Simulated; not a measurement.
# Calculations on CH₉FOSi

**1. Relaxation**

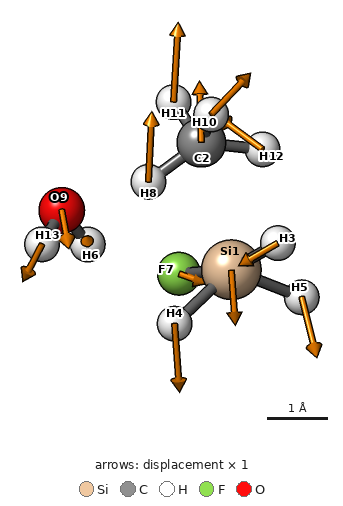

A relaxation of CH₉FOSi (started from a transition state, displaced along its imaginary mode). The starting structure is drawn; orange arrows show the displacements, at their true length. The two geometries are superimposed by the best rigid fit.

The picture is a ball-and-stick view, seen face on.

Level of theory: RKS PBE0-D4/def2-TZVP. Set-up: force threshold 0.005 eV/Å; at most 200 steps.

Question: Describe the change and its energy.

Answer: After 28 accepted moves (32 points after the start) the energy has fallen by 55.3 kcal/mol. The largest force component goes from 2.9 to 0.0019 eV/Å. The line search rejected the trial steps at points 8, 12, 17, 19 of the run, counted from 0. H11 moves most after the best rigid fit: 1.38 Å. By element the largest moves are H 1.38 Å, C 1.06 Å, Si 0.95 Å, O 0.83 Å, F 0.53 Å. Among the contacts that change: Si1–C2 2.176 → 4.163 Å, Si1–H8 2.015 → 3.885 Å, Si1–H12 2.119 → 3.686 Å, Si1–F7 1.683 → 1.611 Å. Bond angles that change, for instance: H3–Si1–F7 165.6° → 109.5°, H8–C2–H12 132.7° → 109.6°, H5–Si1–F7 87.2° → 106.0°. Cost: 47 s on 8 threads of Arm Neoverse V2 (shared host).

**2. Relaxation**

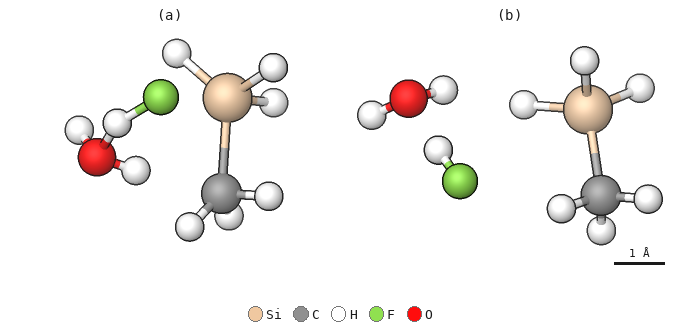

The structure of CH9FOSi (started from a transition state, displaced along its imaginary mode) before (left) and after (right) a relaxation, at one scale.

The picture is a ball-and-stick view, seen face on.

Level of theory: RKS PBE0-D4/def2-TZVP. (force threshold 0.005 eV/Å; at most 200 steps)

Q: What changed between the two?

A: The energy falls by 1.993 eV in 45 accepted moves (53 points after the start). Largest force component: 7.6 eV/Å at the start, 0.0033 eV/Å at the end. The line search rejected the trial steps at points 7, 11, 17, 22, 35, 36, 42, 48 of the run, counted from 0. The forces were under the threshold at step 37 (counted from 0), but the run went on from there. The largest move after the best rigid fit is that of an H atom, 2.39 Å. Largest moves by element: H 2.39 Å, F 1.95 Å, O 1.33 Å, C 0.80 Å, Si 0.70 Å. Some distances before and after: F–Si 2.013 → 3.864 Å, H–O 1.126 → 1.632 Å, F–H 1.174 → 0.948 Å, H–O 0.868 → 0.961 Å. Bonds break, among them: H–O (1.13 → 1.63 Å). Bond angles that change, for instance: C–Si–H 89.2° → 112.6°, Si–C–H 130.8° → 109.8°, Si–C–H 90.3° → 110.3°. The run took 76 s on 8 threads of Arm Neoverse V2 (shared host).

**3. Reaction**

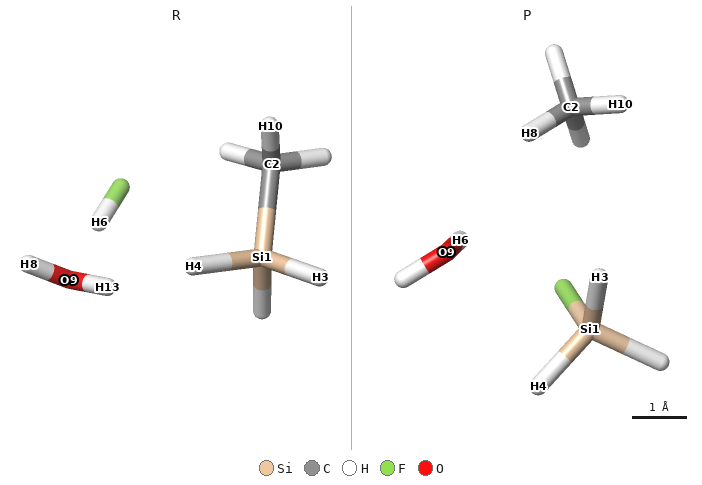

Reactant (R) and product (P) of one elementary step of CH9FOSi. The picture is a stick view, seen face on.

Stationary points at PBE0-D4/def2-TZVP, single-point energies with CCSD(T)/CBS, CAM-B3LYP-D4, wB97X-V, SPW92 (LDA), B97M-V, B2PLYP (def2-TZVPP where no basis is named). The energies are electronic, without zero-point or thermal terms, and both ends are the minima reached downhill from the saddle, with any fragments still in contact. CCSD(T)/CBS stands for a frozen-core estimate: MP2 correlation extrapolated from def2-TZVPP and def2-QZVPP, CCSD(T) minus MP2 from the smaller set.

R:
```xyz
13

Si    0.3154    1.3173   -0.6264
C     1.7878    0.2137   -0.3444
H     0.5923    2.4001   -1.6074
H    -0.8261    0.5279   -1.1956
H    -0.1736    1.9308    0.6359
H    -0.9245   -1.4516    1.4494
F    -0.0800   -1.6307    1.8408
H    -2.6797   -1.7934    0.1440
O    -2.2700   -1.0618    0.6130
H     2.1079   -0.2576   -1.2761
H     1.5337   -0.5649    0.3785
H     2.6260    0.7924    0.0503
H    -2.0091   -0.4222   -0.0619
```

P:
```xyz
13

Si   -0.8113    1.8918    0.2407
C     1.8821   -1.2140   -0.4169
H    -0.2232    1.4069   -1.0242
H    -2.2897    1.9312    0.1953
H    -0.2850    3.2411    0.5670
H    -1.1866   -1.0486    0.6862
F    -0.3505    0.9322    1.4502
H     0.9001   -1.4242   -0.8400
O    -1.6883   -1.0169   -0.1335
H     2.4329   -0.5564   -1.0893
H     2.4344   -2.1449   -0.2899
H     1.7670   -0.7245    0.5504
H    -2.5820   -1.2735    0.1041
```

> What is the transition state like, and how high is the barrier?

Counted by bonded pieces, R holds CH₆Si + HF + H₂O and P holds CH₄ + H₂O + SiH₃F. From R over the saddle to P, bonds form: Si1–F7 (3.86 → 1.84 → 1.61 Å), C2–H8 (4.92 → 1.44 → 1.09 Å), H6–O9 (1.63 → 1.04 → 0.96 Å). Bonds break: Si1–C2 (1.86 → 2.06 → 4.16 Å), H6–F7 (0.95 → 1.42 → 2.28 Å), H8–O9 (0.96 → 1.21 → 2.71 Å). The saddle has one imaginary mode, 1083i cm⁻¹. With CCSD(T)/CBS the barrier is 199.6 kJ/mol from R and 302.2 kJ/mol from P, and P lies 102.6 kJ/mol below R.

```tsv
level	barrier from R (kJ/mol)	barrier from P (kJ/mol)	P less R (kJ/mol)
CCSD(T)/CBS	199.6	302.2	−102.6
CAM-B3LYP-D4	192.3	296.5	−104.2
wB97X-V	191.5	294.1	−102.6
SPW92 (LDA)	104.8	169.8	−65.1
B97M-V	186.6	293.0	−106.4
B2PLYP	201.5	307.0	−105.5
```

Against CCSD(T)/CBS, B2PLYP comes closest on the barrier from R (+1.9 kJ/mol) and SPW92 (LDA) misses most (−94.9 kJ/mol).

Saddle geometry:

```xyz
13

Si   -0.0955    1.2045    0.0185
C     1.1409   -0.3993   -0.3344
H     0.4723    1.7458   -1.2808
H    -1.5264    1.1560   -0.4197
H     0.3981    2.2702    0.9285
H    -1.1751   -0.8724    0.9797
F    -0.6298    0.3132    1.5424
H    -0.1765   -0.9562   -0.2026
O    -1.1447   -1.5551    0.1988
H     1.4020   -0.5190   -1.3837
H     1.3567   -1.3154    0.2308
H     1.8774    0.2963    0.0951
H    -1.8994   -1.3686   -0.3724
```

The saddle point in the same view, with dashed sticks for the bonds that form or break:

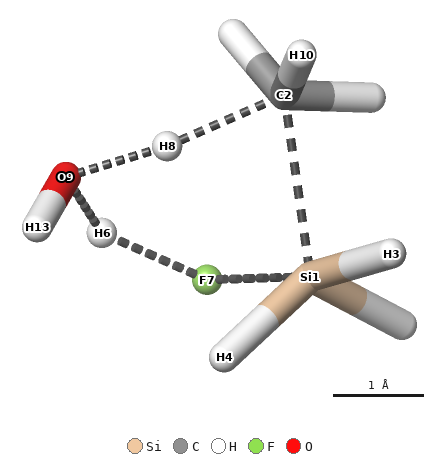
